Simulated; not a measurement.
**Single-point calculation, with input and output: C$_{4}$H$_{7}$F$_{3}$**

The run: single-point calculation of C$_{4}$H$_{7}$F$_{3}$, multiplicity 3. Method and program: UKS TPSS/cc-pVDZ.

The geometry comes from this level: PBE0-D4/def2-TZVP.

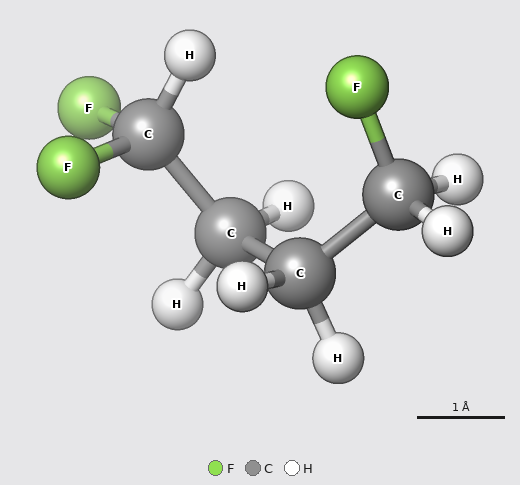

Fig. 1: The input geometry (ball-and-stick view, seen at a tilt). Bond lengths as drawn: C–C 1.51 to 1.52 Å, C–F 1.36 to 1.39 Å and C–H 1.09 to 1.10 Å.

### The input
```yaml
crystal:
  periodic: [false, false, false]
  atoms:
    - {symbol: F, position_ang: [-0.227400, 0.916046, -1.844070]}
    - {symbol: C, position_ang: [-0.636716, -0.378260, -1.552909]}
    - {symbol: C, position_ang: [0.113692, -0.928690, -0.367462]}
    - {symbol: C, position_ang: [-0.136940, -0.196731, 0.944569]}
    - {symbol: C, position_ang: [0.562674, 1.132888, 1.058123]}
    - {symbol: F, position_ang: [0.295656, 1.677136, 2.277066]}
    - {symbol: F, position_ang: [1.911283, 0.955598, 0.990061]}
    - {symbol: H, position_ang: [-0.457542, -0.984546, -2.445197]}
    - {symbol: H, position_ang: [-1.714332, -0.340809, -1.359966]}
    - {symbol: H, position_ang: [1.184590, -0.946288, -0.588905]}
    - {symbol: H, position_ang: [-0.197335, -1.972377, -0.254226]}
    - {symbol: H, position_ang: [0.212178, -0.801078, 1.786582]}
    - {symbol: H, position_ang: [-1.207426, -0.023289, 1.091746]}
    - {symbol: H, position_ang: [0.284719, 1.861100, 0.293589]}
basis:
  gaussian: {orbitals: cc-pVDZ}
magnetization: {spin_polarized: true, initial_magnetization: 2}
hamiltonian: {xc: {name: TPSS}}
```

Command:
```bash
dft run in.yaml --threads 4 --pin off --events-out ev --progress --plain --max-ram 11315MiB
```

### Log
```
Error: YAML parse error: error: line 21 column 19: hamiltonian.xc: no functional is named "TPSS"; the names, which are not case-sensitive, are SVWN5, SPW92, PBE, PBE0, PBEsol, revPBE, revPBE0, RPBE, rPW86-PBE, HSE06, wPBEh, LC-wPBE, HISS, HF, BLYP, B3LYP, B3LYP5, BHLYP, CAM-B3LYP, r2SCAN, r2SCANh, r2SCAN0, r2SCAN50, B97, wB97, wB97X, wB97X-V, B97M-V, wB97M-V, B2PLYP, B2GP-PLYP, PBE0-DH, PBE-QIDH
  --> <input>:21:19
   |
19 |   gaussian: {orbitals: cc-pVDZ}
20 | magnetization: {spin_polarized: true, initial_magnetization: 2}
21 | hamiltonian: {xc: {name: TPSS}}
   |                   ^ hamiltonian.xc: no functional is named "TPSS"; the names, which are not case-sensitive, are SVWN5, SPW92, PBE, PBE0, PBEsol, revPBE, revPBE0, RPBE, rPW86-PBE, HSE06, wPBEh, LC-wPBE, HISS, HF, BLYP, B3LYP, B3LYP5, BHLYP, CAM-B3LYP, r2SCAN, r2SCANh, r2SCAN0, r2SCAN50, B97, wB97, wB97X, wB97X-V, B97M-V, wB97M-V, B2PLYP, B2GP-PLYP, PBE0-DH, PBE-QIDH
```

### What the run reported

| quantity | value |
| --- | --- |
| outcome | refused by the program |
| hardware | 4 threads of Arm Neoverse V2, 23 GiB of memory available, shared host |

### Diagnosis

The input was spoiled on purpose: method. The program refused the input: “YAML parse error: error: line 21 column 19: hamiltonian.xc: no functional is named "TPSS" …”

Time and hardware: the run behind this (14 atoms in its input) lasted 0.05 s of wall time on 4 threads of Arm Neoverse V2. The machine was shared, and the program was a development build.
